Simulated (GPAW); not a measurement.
# Charge redistribution in TiSe₂

TiSe₂ (space group P3̄m1, No. 164), with a = 3.528 Å and c = 6.583 Å. Plotted is the density by PBE in GPAW (a 450 eV cutoff and 6 × 6 × 3 k-points) minus the superposed densities of free spherical atoms, in a plane that holds the shortest Se–Ti distance. The geometry is the one relaxed with PBE. Red marks more electrons than in the free atoms, blue fewer; grey discs hide the 0.65 Å about each nucleus in or near the plane.

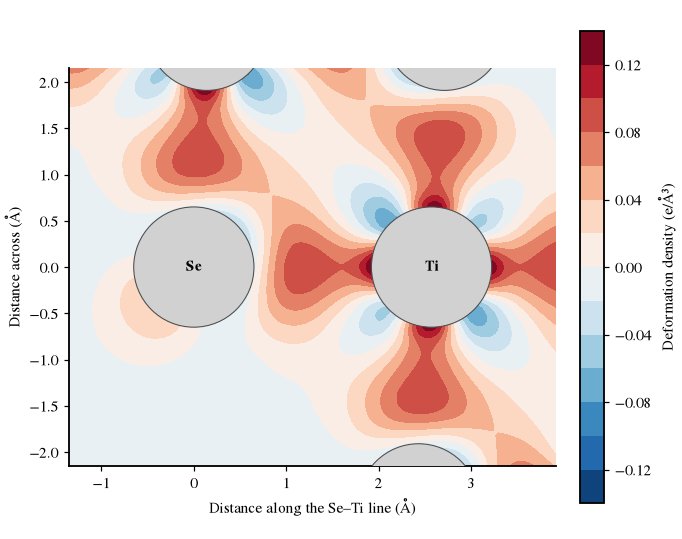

## Questions

1. Does electron density gather or thin out halfway between Se and Ti?
2. By how much does the density change from one colour step to the next?

## Answers

1. It gathers: the map stands at 0.097 e/Å³ there.
2. By 0.02 e/Å³.

Summed over the region nearest to each atom, the charges are Se −0.07 e and Ti +0.14 e (positive: electrons lost).

Values given without a source come from calculations.

The run (GPAW, SCF and density, PBE, TiSe2, 3 atoms, k-mesh 6×6×3, cutoff 450 eV) took 17 s on 1 thread of Intel Xeon at 2.80GHz (Skylake/Cascade Lake), shared host.
